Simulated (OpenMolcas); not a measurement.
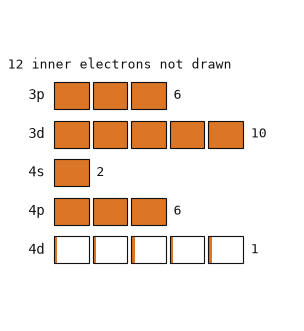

*The outer shells of the leading configuration of the lowest level: a box for each of the 2l + 1 orbitals, shaded by the share of the shell that is filled, with the electron count at the right.*

Mo⁵⁺ complex: multiconfigurational calculation

- system: Mo⁵⁺ with 6 ligands (O and Cl; tetragonal octahedron, 1.99 Å), neutralised by 6 outer point charges of +0.83 e, whose field is part of the energies.
- method: state-averaged SS-CASPT2, IPEA shift 0.25, imaginary shift 0.1 hartree, active space 1 electron in the shell 4d, basis ANO-RCC-VTZP on the metal and ANO-RCC-VDZP on the ligands, DKH2 scalar Hamiltonian, spin-orbit coupling by RASSI with atomic mean-field integrals (OpenMolcas)

### Input file
```
&GATEWAY
Coord
7

Mo 0.0 0.0 0.0
O 1.990000 0.000000 0.000000
O 0.000000 1.990000 0.000000
O -1.990000 0.000000 0.000000
O 0.000000 -1.990000 0.000000
Cl 0.000000 0.000000 2.370090
Cl 0.000000 0.000000 -2.370090
Basis=Mo.ANO-RCC-VTZP,Cl.ANO-RCC-VDZP,O.ANO-RCC-VDZP
Group=XYZ
NoMove
AngMom=0.0 0.0 0.0
AMFI
RICD
XField
3 Angstrom 0
5.190000 0.000000 0.000000 0.833333
0.000000 5.190000 0.000000 0.833333
0.000000 0.000000 5.570090 0.833333
&SEWARD
&RASSCF
FileOrb=start.orb
Symmetry=1
Spin=2
nActEl=1 0 0
Inactive=28 28
Ras2=5 0
CIRoot=5 5 1
SDav=5
CIMx=300
Iter=150 100
PrWF=0.3
OrbListing=Nothing
MaxOrb=0
LevShft=1.0
>>> COPY $Project.JobIph JOB001
&RASSI
NrOfJobIphs=1 5
1 2 3 4 5
IphNames
JOB001
EJob
SpinOrbit
DIPRint=1.0
SOCoupling=1000.0
Subsets=2
Property=9
'ANGMOM' 1 'ANGMOM' 2 'ANGMOM' 3 'MLTPL  1' 1 'MLTPL  1' 2 'MLTPL  1' 3
'AMFI' 1 'AMFI' 2 'AMFI' 3
SOProperty=3
'ANGMOM' 1 'ANGMOM' 2 'ANGMOM' 3
>>> COPY JOB001 $Project.JobIph
&CASPT2
Multistate=5 1 2 3 4 5
NoMult
Frozen=16 16
IPEA=0.25
Imaginary=0.1
MaxIter=60
WThr=0.0 0.3 0.05
PrWF=0.5
NoMix
```

The file start.orb holds starting orbitals from an earlier step. A driver script formed the levels outside the program, from RASSI's spin-orbit matrix and the CASPT2 energies (for multi-state variants, the effective Hamiltonian), averaged over the components of each term or state. The log and the time are those of the CASPT2 step.

Command:
```bash
OMP_NUM_THREADS=1 MOLCAS_MEM=2457 MOLCAS_PROJECT=a pymolcas a.inp > a.log  # once for each step of the input, in one work folder
```

### Log (extracts)
```
--- CASPT2 ---
Orbital specifications:
      -----------------------

      Symmetry species                           1   2
                                                ag  au
      Frozen orbitals                           16  16
      Inactive orbitals                         12  12
      Active orbitals                            5   0
      Secondary orbitals                        49  50
      Deleted orbitals                           0   0
      Number of basis functions                 82  78
Type of calculation                        SS-CASPT2
      Fock operator                              state-specific
      IPEA shift                                 0.25
      Real shift                                 0.00
      Imaginary shift                            0.10
      The input orbitals will be transformed to quasi-canonical
Reference energy:       -5268.4249864072
      E2 (Non-variational):      -1.4781749182
      Shift correction:          -0.0031787186
      E2 (Variational):          -1.4813536368
      Total energy:           -5269.9063400440
      Residual norm:              0.0000005445
      Reference weight:           0.62177
      Contributions to the CASPT2 correlation energy
      Active & Virtual Only:          0.0000000060
      One Inactive Excited:          -0.0544673594
      Two Inactive Excited:          -1.4237075648
Reference energy:       -5268.4249864071
      E2 (Non-variational):      -1.4781749949
      Shift correction:          -0.0031787205
      E2 (Variational):          -1.4813537154
      Total energy:           -5269.9063401225
      Residual norm:              0.0000005445
      Reference weight:           0.62177
      Contributions to the CASPT2 correlation energy
      Active & Virtual Only:          0.0000000060
      One Inactive Excited:          -0.0544674410
      Two Inactive Excited:          -1.4237075599
::    CASPT2 Root  1     Total energy:  -5269.90634004
::    CASPT2 Root  2     Total energy:  -5269.90634012
::    CASPT2 Root  3     Total energy:  -5269.87275436
::    CASPT2 Root  4     Total energy:  -5269.87248912
::    CASPT2 Root  5     Total energy:  -5269.73499313
```

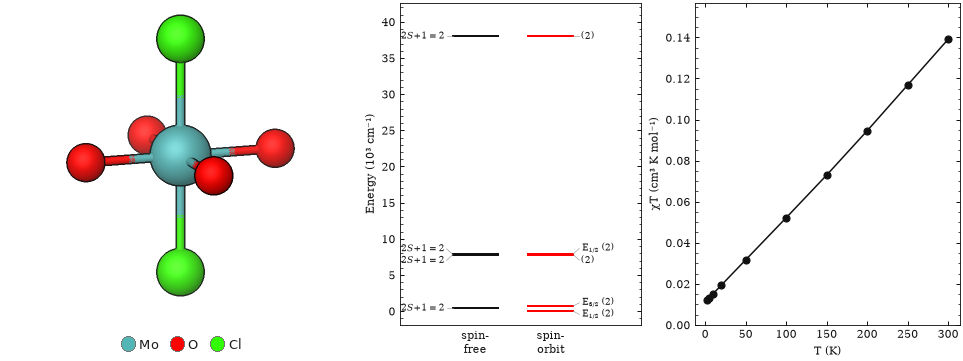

*Mo⁵⁺ (4d) with 6 ligands, O²⁻ with axial Cl⁻, at 1.99 Å (arrangement: tetragonal octahedron, D4h), axial distortion 1.191, neutralised by outer point charges of +0.83 e, and its levels and susceptibility. Labels give the representation in O, Td, D4 or D3 as the site allows (double group for half-integer spin) where it could be assigned and, in brackets, the degeneracy; spin-free states, where drawn, share the zero of the spin-orbit levels. Powder susceptibility by Van Vleck's formula.*

The ground level is E₁/₂, a Kramers doublet, 100 % from states of spin multiplicity 2. Its principal g values are 0.27, 0.27 and 0.46. The next level lies at 709 cm⁻¹ (E₃/₂). χT is 0.0120 cm³ K mol⁻¹ at 2 K and 0.139 at 300 K, an effective moment of 1.05 μB.

### Key numbers

- outcome: converged
- energy of the lowest spin-free term: −5269.90634 hartree
- energy of the lowest spin-orbit level: −5269.90824 hartree
- CASPT2 correlation energy: −1.4814 hartree
- largest spread among components of a term: 0.0 cm⁻¹
- lowest reference weight: 0.613
- hardware: 1 thread of Arm Neoverse V1, 24 GiB of memory available, shared host
- wall time: 17 s
- peak memory: 0.4 GiB

### Remarks

To bear in mind: covalent bonds, ligand orbitals missing from the active space; bare point charges leave oxide and sulfide ligands too diffuse, field too small; distances are set from ionic radii, not optimised.
